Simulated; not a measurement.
```xyz
22

Al   -0.4691    0.1157   -0.9693
S    -0.4117   -0.0066    1.5545
C     0.8847    1.1999    1.9729
C     0.4709   -1.5718    1.8395
H     1.7868    1.0316    1.3539
H     1.1275    1.1369    3.0512
H     0.4680    2.1995    1.7467
H     1.3790   -1.6288    1.2083
H     0.7304   -1.6705    2.9112
H    -0.2259   -2.3812    1.5516
C     1.4788    0.0725   -1.4028
H     1.6045   -0.0123   -2.5064
H     2.0277   -0.7957   -0.9743
H     2.0257    0.9942   -1.1053
C    -1.4000    1.8650   -1.1475
H    -1.5365    2.1193   -2.2223
H    -0.8367    2.7144   -0.7025
H    -2.4147    1.8633   -0.6945
C    -1.5066   -1.5519   -1.2965
H    -1.7474   -1.6418   -2.3795
H    -2.4806   -1.5724   -0.7611
H    -0.9550   -2.4793   -1.0279
```

Geometry: PBE-D4/def2-SVP.

Computed with RKS PBE0-D4/def2-TZVP.

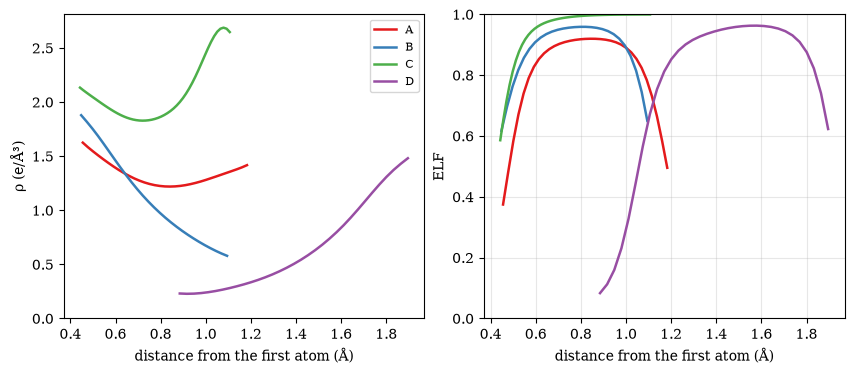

C$_{5}$H$_{15}$AlS (Al(SMe2)Me3). Total electron density and ELF along straight lines between neighbouring atoms. The curves leave out the atomic cores.

Which curve belongs to which contact (Al–S, C–Al, C–H and C–S)? The first atom named is at distance zero.

Curve A: C–S (1.82 Å): ρ at the midpoint is about 1.2 e/Å³; the ELF peaks at about 0.90 between the atoms: localised, covalent bonding. Curve B: C–Al (1.99 Å): ρ at the midpoint is about 0.68 e/Å³; the ELF peaks at about 0.95 between the atoms: a polar covalent bond. Curve C: C–H (1.11 Å): the density is about 2 e/Å³ at the midpoint; the ELF climbs to about 1 towards the hydrogen, as it does in any bond to H (a covalent bond by its length). Curve D: Al–S (2.53 Å): ρ at the midpoint is about 0.38 e/Å³, with its minimum of 0.23 e/Å³ about 0.9 Å from Al; the ELF peaks at about 0.95 in the valence shell of S, 0.9 Å from its nucleus, and is about 0.90 at the midpoint.

The PBE0-D4/def2-TZVP single point behind this (22 atoms in its input) took 2 s of wall time on one NVIDIA H100 GPU, with 2 threads of AMD EPYC 7R13. Launch command: `dft run in.yaml --threads 2 --pin off --events-out ev --progress --plain --max-ram 22528MiB --backend cuda --devices 0, --max-vram 18GiB`. The host and GPU were shared with other jobs. The program was a development build.
